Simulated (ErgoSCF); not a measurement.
# BNH3F3 (SMILES [NH3+][B-](F)(F)F): KT3/6-31G(d,p) (spherical functions)

Aim: the vertical singlet–triplet gap of BNH3F3 at KT3/6-31G** (spherical functions), from 2 runs. 

Program for the calculation: ErgoSCF 3.8.

5 further runs of the same task are left out: 1 that didn't finish, 4 set aside as unsound or not needed.

### 1 The molecule

BNH3F3 has 8 atoms, charge 0, and is taken as a singlet. SMILES: `[NH3+][B-](F)(F)F`. Geometry: relaxed at PBE0-D4/def2-TZVP.

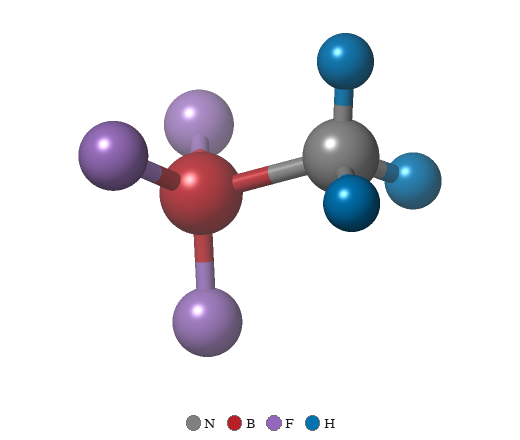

Viewed from a chosen angle; nitrogen grey, boron red, fluorine purple, hydrogen blue.

### 2 A single-point energy at KT3/6-31G(d,p) (spherical functions)

molecule.xyz

```xyz
8
BF3H3N
N     -0.501800    -0.052400     0.645700
B      0.531500     0.038700    -0.668100
F      1.521100    -0.860400    -0.378100
F     -0.251400    -0.312100    -1.733900
F      0.943600     1.343300    -0.679400
H     -1.280300     0.587300     0.522000
H     -0.006300     0.194600     1.496700
H     -0.864300    -0.996100     0.739300
```

The run is started by

```console
ergo -m molecule.xyz -e 'set_nthreads(1)' -e 'scf.output_mulliken_pop = 1' -e 'tmpdir = "."' -e 'scf.max_number_of_iterations = 100' -e 'basis = "6-31Gss"' -e 'run "KT3"'
```

Log:

```text
[...]
INDF Weighted mixed functional:
[...]
INSC Energy   1 =       -173.68963265001
[...]
INDE PURIFICATION CONVERGED after 33 iterations
[...]
INDE PURIFICATION CONVERGED after 33 iterations
[...]
INDE PURIFICATION CONVERGED after 30 iterations
[...]
INDE PURIFICATION CONVERGED after 30 iterations
[...]
INDE E(LUMO) - E(HOMO) <=          0.31983246448 =          8.70308476662 eV
[...]
INSC Energy  23 =       -385.86762867414  ( diff      0.000000000001137 )
[...]
RESC CONVERGED after  23 iterations.
RESC FINAL ENERGY:       -385.86762867414
[...]
INSC SCF: dipole_moment_x [atomic units] =      -1.44664720
INSC SCF: dipole_moment_y [atomic units] =      -0.12770461
INSC SCF: dipole_moment_z [atomic units] =       1.83968238
[...]
```

It took 43 s on 1 thread of Arm Neoverse N1, shared host; peak memory 0.26 GiB.

### 3 The triplet, same level

mol.xyz

```xyz
8

N     -0.501800    -0.052400     0.645700
B      0.531500     0.038700    -0.668100
F      1.521100    -0.860400    -0.378100
F     -0.251400    -0.312100    -1.733900
F      0.943600     1.343300    -0.679400
H     -1.280300     0.587300     0.522000
H     -0.006300     0.194600     1.496700
H     -0.864300    -0.996100     0.739300
```

The run is started by

```console
ergo -m mol.xyz -e 'set_nthreads("env")' -e 'basis = "6-31Gss"' -e 'tmpdir = "."' -e 'scf.max_number_of_iterations = 100' -e 'spin_polarization = 2' -e 'scf.output_mulliken_pop = 1' -e 'run "KT3"'
```

Log:

```text
[...]
INDF Weighted mixed functional:
[...]
INSC Energy   1 =       -173.69952703334
[...]
INDE PURIFICATION CONVERGED after 36 iterations
[...]
INDE PURIFICATION CONVERGED after 33 iterations
[...]
INDE PURIFICATION CONVERGED after 42 iterations
[...]
INDE E(LUMO) - E(HOMO) <=          0.01759703486 =          0.47883971464 eV
[...]
INSC Energy  36 =       -385.54857319891  ( diff     -0.000000000010232 )
[...]
RESC CONVERGED after  36 iterations.
RESC FINAL ENERGY:       -385.54857319891
RESC FINAL <S2> =          2.00363756383
[...]
INSC SCF: dipole_moment_x [atomic units] =      -0.05723578
INSC SCF: dipole_moment_y [atomic units] =      -0.00493387
INSC SCF: dipole_moment_z [atomic units] =       0.07239478
[...]
```

Wall time 82 s (1 thread of Arm Neoverse N1, shared host); peak memory 0.26 GiB.

### 4 What came out

Level: KT3/6-31G** (spherical functions).

| quantity | value |
| --- | --- |
| singlet: total energy | -385.86763 Eh |
| singlet: dipole moment | 5.96 D |
| triplet: total energy | -385.54857 Eh |
| triplet: dipole moment | 0.23 D |
| triplet: ⟨S²⟩ | 2.004 |
| vertical energy of the triplet above the singlet | 8.682 eV |

In words: At this shape the triplet lies 8.68 eV (200 kcal/mol) above the singlet.
